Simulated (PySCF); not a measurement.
## Rn³⁺: atomic calculation

Rn³⁺, configuration 1s2 2s2 2p6 3s2 3p6 3d10 4s2 4p6 4d10 4f14 5s2 5p6 5d10 6s2 6p3, multiplicity 4. Computed at this level: unrestricted r2SCANh, aug-cc-pVTZ-PP with ECP60, scalar-relativistic core potential (PySCF).

Input:
```python
from pyscf import gto, scf, dft, mp, cc
mol = gto.M(atom="Rn 0 0 0", charge=3, spin=3, symmetry="D2h",
            basis="aug-cc-pVTZ-PP",
            ecp="aug-cc-pVTZ-PP")
mf = dft.UKS(mol, xc="HYB_MGGA_XC_R2SCANH")
mf.irrep_nelec = {'Ag': (4, 4), 'B1g': (1, 1), 'B2g': (1, 1), 'B3g': (1, 1), 'B1u': (2, 1), 'B2u': (2, 1), 'B3u': (2, 1)}
mf.kernel()
```

The script is an equivalent of what the driver set up; the driver started from orbitals of its own, so the log can be shorter than this script's would be, and it computed the properties (radii, ⟨L²⟩, response) afterwards. It held the occupations shell by shell, which the script's counts by irreducible representation don't always enforce.

The program's output (extracts):
```
damping factor = 0
level_shift factor = 0
DIIS = <class 'pyscf.scf.diis.CDIIS'>
diis_start_cycle = 1
diis_space = 10
diis_damp = 0
SCF conv_tol = 1e-09
SCF conv_tol_grad = None
number electrons alpha = 13  beta = 10
XC functionals = HYB_MGGA_XC_R2SCANH
    M. Bursch, H. Neugebauer, S. Ehlert, and S. Grimme.,  J. Chem. Phys. 156, 134105 (2022)
cycle= 1 E= -286.589215472856  delta_E= -0.00383  |g|= 0.0092  |ddm|= 0.425
cycle= 2 E= -286.58923527508  delta_E= -1.98e-05  |g|= 0.00384  |ddm|= 0.0168
cycle= 3 E= -286.589238444406  delta_E= -3.17e-06  |g|= 0.000362  |ddm|= 0.00768
cycle= 4 E= -286.589238482488  delta_E= -3.81e-08  |g|= 1.61e-05  |ddm|= 0.000785
cycle= 5 E= -286.58923848265  delta_E= -1.62e-10  |g|= 4.35e-07  |ddm|= 6.75e-05
converged SCF energy = -286.58923848265  <S^2> = 3.7521021  2S+1 = 4.0010509
```

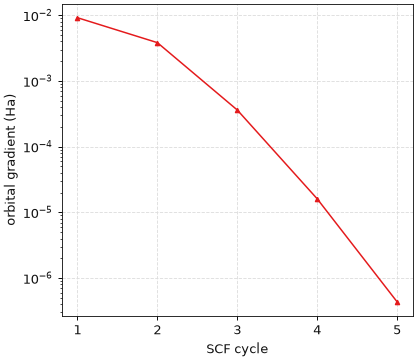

*Convergence: orbital gradient against the SCF cycle.*

The residual falls at every step. It goes from 0.0092 to 4.4×10⁻⁷ in 5 steps.

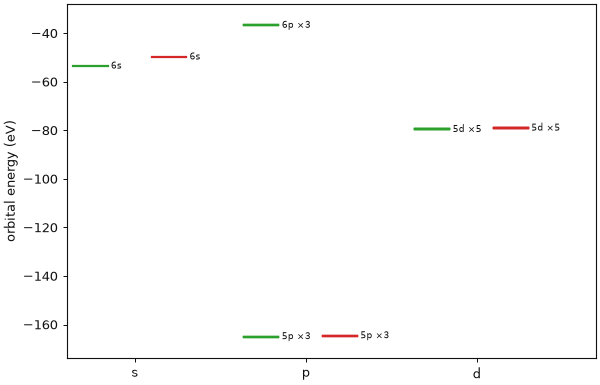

*Orbital energies of the mean field, from the top down to −165.0 eV, by angular momentum, α spin at the left of each column and β at the right; ×n counts the orbitals under one label.*

The highest filled orbital is 6p α at −36.8 eV, the lowest empty one p β at −31.9 eV.

Summary:

```tsv
quantity	value
outcome	converged
total energy (valence electrons, under a core potential)	−286.589238 hartree
⟨S²⟩	3.752
static polarisability	11.1 bohr³
C₆ of the like pair	77.9 hartree bohr⁶
SCF iterations	5
hardware	1 CPU thread, shared host
CPU time	9.9 s (integrals apart)
```
